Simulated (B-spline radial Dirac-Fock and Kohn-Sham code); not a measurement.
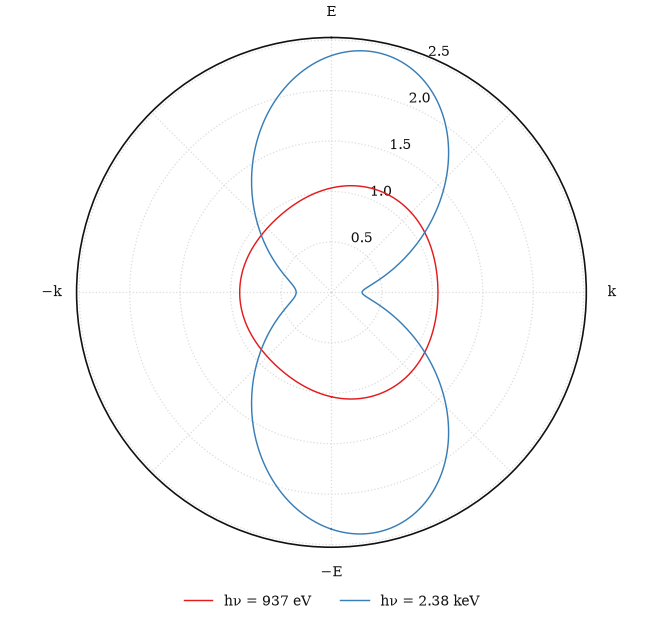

Angular distribution of photoelectrons from O2 (5p1/2) in the plane of the polarisation E (up) and the photon direction k (right), relative to an isotropic one. The figure is for the lawrencium atom. The calculation used a Dirac–Hartree–Slater potential; 1 + βP₂(cos θ) + (δ + γ cos²θ) sin θ cos φ with E1 and E1–E2 terms (a B-spline radial atomic code). Open shells are averaged over j.

Is the pattern at 2.38 keV symmetric between forward and backward?

Answer. No: 45° forward of E it is 1.5 times the value 45° backward, from the non-dipole terms.
